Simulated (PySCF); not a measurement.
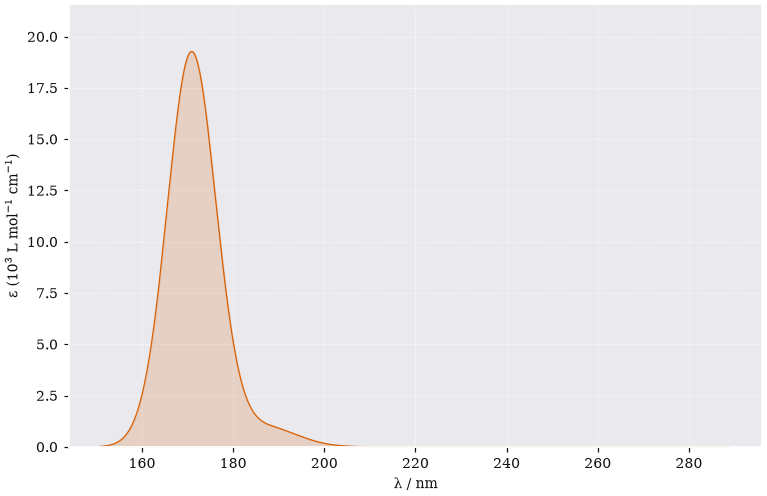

Computed absorption of C₂H₇NOSi, SMILES CO/C=N/[SiH3]. Vertical TDDFT excitations, PBE0/def2-SVPD in PySCF 2.14.0, at a GFN2-xTB geometry (no frequency check), gas phase. The lowest 6 singlet states are shown; each is broadened by a Gaussian of 1/e half-width 0.30 eV.

Question: Does any vertical transition fall in the visible?

Answer: No singlet lies below 3.1 eV (beyond 400 nm), so at this level no vertical transition falls in the visible.

Question: Where is the lowest singlet, and is it bright?

Answer: S1 lies at 5.49 eV (226 nm) with f = 0.000, mainly HOMO → LUMO (99 %); it is dark or nearly so.

Question: List the transitions behind the spectrum.

Answer:
```tsv
state	E (eV)	λ (nm)	f	main character
S1	5.49	226	0.000	HOMO → LUMO (99 %)
S2	6.58	188	0.016	HOMO → LUMO+1 (96 %)
S3	7.13	174	0.000	HOMO−1 → LUMO+1 (98 %)
S4	7.23	171	0.323	HOMO−1 → LUMO (87 %)
S5	7.48	166	0.062	HOMO → LUMO+2 (96 %)
S6	7.72	161	0.004	HOMO → LUMO+5 (98 %)
```

Note: states above the negative HOMO energy depend on the basis; the tight-binding geometry is rougher than a DFT one and adds to the error; one conformer of a flexible molecule; core orbitals are frozen in the response.

Timing: the TDDFT PBE0/def2-SVPD run behind this (12 atoms in its input) took 15 s (wall time) on one thread of Arm Neoverse V1, with a peak memory of 0.71 GiB. The host was shared with other jobs, which can slow a run.
